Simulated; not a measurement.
## Geometry relaxation, with input and output: CH3FO2Si

- system: CH3FO2Si, SMILES O[SiH]1OC1F
- method: RKS PBE-D4/def2-SVPD

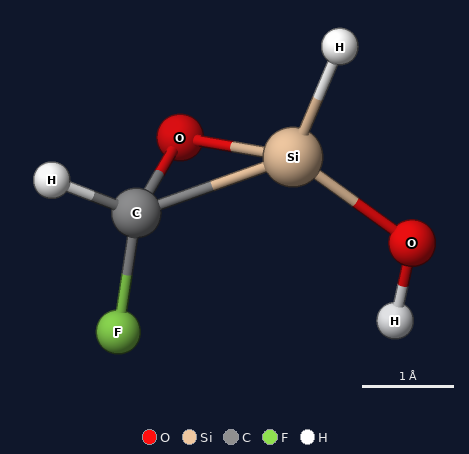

**Figure 1.** The starting structure (ball-and-stick view, seen at a tilt). Bond lengths as drawn: C–F 1.39 Å, C–H 1.10 Å, C–O 1.44 Å, C–Si 1.84 Å, H–O 0.97 Å, H–Si 1.48 Å and O–Si 1.67 to 1.72 Å.

### Input
```yaml
crystal:
  periodic: [false, false, false]
  atoms:
    - { symbol: O, position_ang: [-0.392657, 1.411948, 1.264001] }
    - { symbol: Si, position_ang: [0.593033, 0.414005, 0.36475] }
    - { symbol: O, position_ang: [0.308051, -1.284018, 0.360231] }
    - { symbol: C, position_ang: [-0.056245, -0.731473, -0.921203] }
    - { symbol: F, position_ang: [-1.431838, -0.75909, -1.13185] }
    - { symbol: H, position_ang: [-1.350941, 1.255148, 1.191935] }
    - { symbol: H, position_ang: [1.988877, 0.859133, 0.59698] }
    - { symbol: H, position_ang: [0.433821, -1.222754, -1.780844] }
basis:
  gaussian: { orbitals: def2-SVPD }
hamiltonian:
  xc: pbe
  dispersion: d4
output:
  forces: true
relax:
  f_tol: 0.003
  max_steps: 120
```

Command:
```bash
dft run input.yaml --threads 1 --pin off --max-ram 2560MiB --backend cpu --events-out ev --progress --plain --runs-dir out
```

### What the program printed
```
The last accepted step is kept in [file] (removed where the run ends without a failure and the disk answers)
Engine: dft, aarch64-unknown-linux-gnu
Functional definition: PBE
  parameter kappa = 0.804
  parameter beta = 0.06672455060314922
  exchange = pbe_x(kappa = kappa, mu = beta*pi^2/3)
  correlation = pbe_c(beta = beta)
1144 factors; their error is unknown
mean field evaluation 1: about -15744.3107 eV, gradient 7.6e1 eV
mean field evaluation 2: about -15683.3910 eV, gradient 1.8e2 eV
mean field evaluation 4: about -15754.1857 eV, gradient 2.3e1 eV
mean field evaluation 8: about -15755.0938 eV, gradient 1.0e-1 eV
mean field evaluation 16: about -15755.0405 eV, gradient 9.6e-4 eV
mean field -15755.04053563 eV, -578.9870605343 hartree, gradient 2.6e-5 eV, S^2 0.000000; 0 other end points of the search recorded, 0 dependent functions left out
the calculation of the forces begins
reference -15755.04058240 eV, -578.9870622530 hartree; 24, 24 occupied and 113, 113 virtual orbitals, 1144 factors
relax step   1: F+E_penalty+E_count = -15755.18875850 eV  Δ(F+E_penalty+E_count) = +0.000e0 eV  max|allowed force component| = 2.085e-2 eV/Å  Δτ_max = 0.0000 Å  (30 SCF iters, accepted)
these checks for a lower state are left out or cut short: starts, cluster_reference, orbital_swaps, neighbouring_geometries, increment
1144 factors; their error is unknown
mean field -15755.04056382 eV, -578.9870615703 hartree, gradient 8.0e-5 eV, S^2 0.000000; 0 other end points of the search recorded, 0 dependent functions left out
the calculation of the forces begins
reference -15755.04061059 eV, -578.9870632891 hartree; 24, 24 occupied and 113, 113 virtual orbitals, 1144 factors
relax step   2: F+E_penalty+E_count = -15755.18878589 eV  Δ(F+E_penalty+E_count) = -2.739e-5 eV  max|allowed force component| = 1.593e-2 eV/Å  Δτ_max = 0.0009 Å  (22 SCF iters, accepted)
these checks for a lower state are left out or cut short: starts, cluster_reference, orbital_swaps, neighbouring_geometries, increment
1144 factors; their error is unknown
mean field -15755.04059663 eV, -578.9870627762 hartree, gradient 1.7e-5 eV, S^2 0.000000; 0 other end points of the search recorded, 0 dependent functions left out
the calculation of the forces begins
reference -15755.04064340 eV, -578.9870644950 hartree; 24, 24 occupied and 113, 113 virtual orbitals, 1144 factors
relax step   3: F+E_penalty+E_count = -15755.18882129 eV  Δ(F+E_penalty+E_count) = -3.540e-5 eV  max|allowed force component| = 8.130e-3 eV/Å  Δτ_max = 0.0031 Å  (32 SCF iters, accepted)
these checks for a lower state are left out or cut short: starts, cluster_reference, orbital_swaps, neighbouring_geometries, increment
1144 factors; their error is unknown
mean field evaluation 32: about -15755.0938 eV, gradient 2.2e-1 eV
mean field -15755.04060713 eV, -578.9870631618 hartree, gradient 7.9e-5 eV, S^2 0.000000; 0 other end points of the search recorded, 0 dependent functions left out
the calculation of the forces begins
reference -15755.04065390 eV, -578.9870648808 hartree; 24, 24 occupied and 113, 113 virtual orbitals, 1144 factors
relax step   4: F+E_penalty+E_count = -15755.18882367 eV  Δ(F+E_penalty+E_count) = -2.377e-6 eV  max|allowed force component| = 5.275e-3 eV/Å  Δτ_max = 0.0012 Å  (21 SCF iters, accepted)
these checks for a lower state are left out or cut short: starts, cluster_reference, orbital_swaps, neighbouring_geometries, increment
1144 factors; their error is unknown
mean field -15755.04060905 eV, -578.9870632326 hartree, gradient 2.9e-5 eV, S^2 0.000000; 0 other end points of the search recorded, 0 dependent functions left out
the calculation of the forces begins
reference -15755.04065583 eV, -578.9870649515 hartree; 24, 24 occupied and 113, 113 virtual orbitals, 1144 factors
relax step   5: F+E_penalty+E_count = -15755.18882559 eV  Δ(F+E_penalty+E_count) = -1.923e-6 eV  max|allowed force component| = 1.004e-3 eV/Å  Δτ_max = 0.0004 Å  (20 SCF iters, accepted)
```

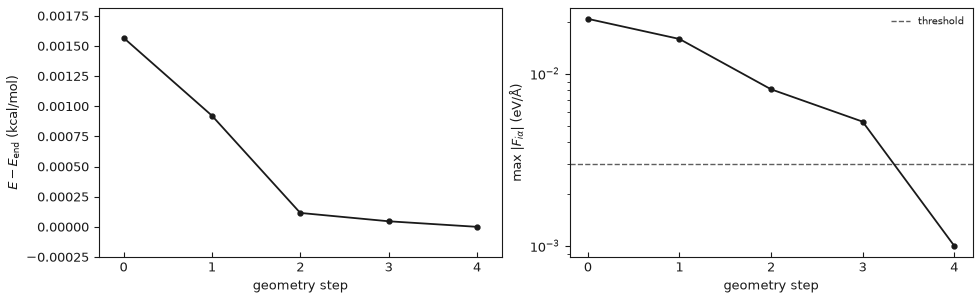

**Figure 2.** Progress of the relaxation, step by step (the first geometry is step 0 here and step 1 in the log). The largest move after the best rigid fit is that of H6, 0.005 Å. By element the largest moves are H 0.005 Å, O 0.003 Å, F 0.002 Å, C 0.002 Å, Si 0.001 Å. Over 4 geometry steps the energy falls by next to nothing (0.0 kcal/mol). Largest force component: 0.021 eV/Å at the start, 0.001 eV/Å at the end. (Atoms are counted from 1 in the order of the input.)

```
1144 factors; their error is unknown
mean field -15755.04060905 eV, -578.9870632326 hartree, gradient 2.9e-5 eV, S^2 0.000000; 1 other end points of the search recorded, 0 dependent functions left out
the calculation of the forces begins
reference -15755.04065583 eV, -578.9870649515 hartree; 24, 24 occupied and 113, 113 virtual orbitals, 1144 factors
Total energy: -15755.18887237 eV, -578.9925118090 hartree
Atom 0 at    -0.393084     1.410900     1.263341 Å, force     0.000460    -0.000374    -0.000120 eV/Å
Atom 1 at     0.593087     0.414021     0.364119 Å, force    -0.001004    -0.000031     0.000215 eV/Å
Atom 2 at     0.309528    -1.285321     0.358539 Å, force     0.000556     0.000272     0.000116 eV/Å
Atom 3 at    -0.055178    -0.732498    -0.921465 Å, force     0.000389    -0.000299     0.000362 eV/Å
Atom 4 at    -1.431383    -0.759783    -1.130195 Å, force    -0.000381     0.000199    -0.000438 eV/Å
Atom 5 at    -1.352159     1.259427     1.193395 Å, force     0.000053     0.000183    -0.000035 eV/Å
Atom 6 at     1.988343     0.859307     0.599021 Å, force     0.000002    -0.000022    -0.000085 eV/Å
Atom 7 at     0.432946    -1.223154    -1.782757 Å, force    -0.000076     0.000072    -0.000016 eV/Å
Dipole moment:     0.172322     0.288777    -0.080314 e Å
```

### Trajectory as extended XYZ (Å, eV, eV/Å), 5 frames, from step=1 to step=5
```
8
Properties=species:S:1:pos:R:3:forces:R:3 step=1 energy=-15755.18876
O    -0.3927    1.4119    1.2640   -0.0063  -0.0129  -0.0102
Si    0.5930    0.4140    0.3648    0.0062   0.0208   0.0010
O     0.3081   -1.2840    0.3602   -0.0098  -0.0136  -0.0109
C    -0.0562   -0.7315   -0.9212    0.0097  -0.0017   0.0112
F    -1.4318   -0.7591   -1.1319    0.0026  -0.0006   0.0048
H    -1.3509    1.2551    1.1919    0.0010   0.0102   0.0080
H     1.9889    0.8591    0.5970   -0.0011   0.0004   0.0014
H     0.4338   -1.2228   -1.7808   -0.0023  -0.0026  -0.0052
8
Properties=species:S:1:pos:R:3:forces:R:3 step=2 energy=-15755.18879
O    -0.3928    1.4118    1.2639   -0.0033  -0.0115  -0.0094
Si    0.5931    0.4140    0.3646    0.0032   0.0159   0.0023
O     0.3082   -1.2843    0.3598   -0.0050  -0.0078  -0.0079
C    -0.0559   -0.7316   -0.9214    0.0085  -0.0057   0.0090
F    -1.4316   -0.7592   -1.1313   -0.0016   0.0010   0.0015
H    -1.3512    1.2560    1.1922    0.0005   0.0080   0.0063
H     1.9888    0.8592    0.5975   -0.0006   0.0002   0.0010
H     0.4335   -1.2230   -1.7814   -0.0017  -0.0001  -0.0028
8
Properties=species:S:1:pos:R:3:forces:R:3 step=3 energy=-15755.18882
O    -0.3932    1.4110    1.2630    0.0003  -0.0022  -0.0008
Si    0.5932    0.4139    0.3641   -0.0006   0.0003   0.0003
O     0.3096   -1.2855    0.3588   -0.0002   0.0008  -0.0023
C    -0.0552   -0.7327   -0.9213    0.0081   0.0051   0.0006
F    -1.4312   -0.7589   -1.1298   -0.0074  -0.0032  -0.0018
H    -1.3522    1.2588    1.1931    0.0004   0.0009   0.0002
H     1.9883    0.8596    0.5991    0.0004  -0.0008   0.0001
H     0.4327   -1.2232   -1.7830   -0.0012  -0.0009   0.0037
8
Properties=species:S:1:pos:R:3:forces:R:3 step=4 energy=-15755.18882
O    -0.3931    1.4109    1.2633   -0.0004   0.0011   0.0009
Si    0.5931    0.4142    0.3640   -0.0006  -0.0024   0.0007
O     0.3096   -1.2852    0.3583    0.0015   0.0020   0.0030
C    -0.0552   -0.7323   -0.9216    0.0008  -0.0053  -0.0012
F    -1.4314   -0.7600   -1.1301   -0.0023   0.0021  -0.0009
H    -1.3522    1.2595    1.1934    0.0001   0.0000  -0.0003
H     1.9884    0.8593    0.5994    0.0000   0.0002  -0.0009
H     0.4327   -1.2234   -1.7827    0.0008   0.0022  -0.0014
8
Properties=species:S:1:pos:R:3:forces:R:3 step=5 energy=-15755.18883
O    -0.3931    1.4109    1.2633    0.0005  -0.0004  -0.0001
Si    0.5931    0.4140    0.3641   -0.0010   0.0000   0.0002
O     0.3095   -1.2853    0.3585    0.0006   0.0003   0.0001
C    -0.0552   -0.7325   -0.9215    0.0004  -0.0003   0.0004
F    -1.4314   -0.7598   -1.1302   -0.0004   0.0002  -0.0004
H    -1.3522    1.2594    1.1934    0.0001   0.0002   0.0000
H     1.9883    0.8593    0.5990    0.0000   0.0000  -0.0001
H     0.4329   -1.2232   -1.7828   -0.0001   0.0001   0.0000
```

### Results in brief

```json
{"quantity": "outcome", "value": "converged"}
{"quantity": "total energy", "value": "−15755.1889 eV"}
{"quantity": "mean-field energy", "value": "−15755.0407 eV"}
{"quantity": "largest force (length of the vector) at the end", "value": "0.001 eV/Å"}
{"quantity": "hardware", "value": "1 thread of Arm Neoverse V2, 112 GiB of memory available, shared host"}
{"quantity": "wall time", "value": "26 s"}
{"quantity": "peak memory", "value": "0.16 GiB"}
```
